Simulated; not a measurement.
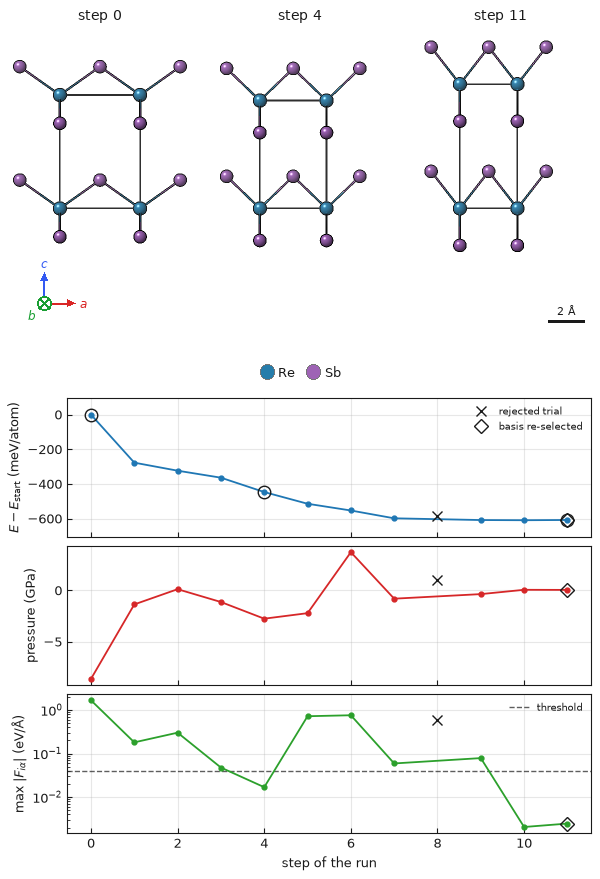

Frames of a relaxation of a crystal of ReSb2 (a generated structure, set up in P-4m2) (coarse preliminary run), marked on the history of the run. A ball-and-stick model of the cell of the calculation, seen along the b axis.

Level of theory: DFT PBE, scalar-relativistic, plane waves, PAW. Set-up: plane-wave cutoff 420 eV; k-point mesh 4 × 4 × 4; occupations gaussian; smearing width 0.1 eV; no spin polarisation; cell and atoms relaxed; force threshold 0.04 eV/Å; at most 70 steps.

Describe the path.

Answer. After 9 accepted moves (11 points after the start) the energy has fallen by 608 meV per atom. The largest force component goes from 1.7 to 0.0025 eV/Å. The pressure goes from −8.62 to 0.05 GPa. The line search rejected the trial step at point 8 of the run, counted from 0. The SCF was repeated once at an unchanged geometry on a basis and grid sized afresh for the cell, which shifted the energy by 1.3 meV per atom at most. The largest moves relative to the cell, 0.34 Å, are those of Sb atoms. Re stays in place. Cell: a = b 4.514 → 3.239 Å (−28.3 %), c 6.384 → 6.992 Å (+9.5 %). Volume −43.6 %. Some distances before and after: Re–Sb 2.765 → 2.639 Å. Bond angles that change, for instance: Sb–Re–Sb 109.5° → 75.7°, Re–Sb–Re 109.5° → 75.7°, Sb–Re–Sb 109.5° → 128.6°. The space group stays P-4m2 (No. 115). Energy changes below include the shifts from bases selected anew. From step 0 to 4: Sb atoms move most (0.29 Å), volume −34.4 %, energy −447 meV per atom. From step 4 to 11: volume −14.1 %, energy −161 meV per atom.

| step | E − E(0), meV/atom | largest force component, eV/Å | pressure, GPa | volume, Å³/atom | note |
| --- | --- | --- | --- | --- | --- |
| 0 | 0.00 | 1.6676 | -8.62 | 43.371 |  |
| 1 | -277.03 | 0.1805 | -1.36 | 38.867 |  |
| 2 | -323.36 | 0.3011 | 0.12 | 34.519 |  |
| 3 | -363.70 | 0.0476 | -1.13 | 31.333 |  |
| 4 | -446.52 | 0.0169 | -2.75 | 28.471 |  |
| 5 | -514.08 | 0.7186 | -2.21 | 25.595 |  |
| 6 | -553.00 | 0.7564 | 3.73 | 24.509 |  |
| 7 | -598.06 | 0.0592 | -0.80 | 24.842 |  |
| 8 | -583.75 | 0.5898 | 1.04 | 23.427 | rejected |
| 9 | -608.07 | 0.0785 | -0.36 | 24.501 |  |
| 10 | -609.06 | 0.0021 | 0.06 | 24.450 |  |
| 11 | -607.71 | 0.0025 | 0.05 | 24.450 | same geometry, new basis |

Run time: the PBE cell relaxation behind this (3 atoms in its input) took 2 min of wall time on one thread of Arm Neoverse N1, with a peak memory of 0.37 GiB. Command: `dft run input.yaml --threads 1 --pin off --max-ram 2048MiB --backend cpu --events-out ev --progress --plain --runs-dir out`. The host was shared, so the time is rough. The program was a development build.
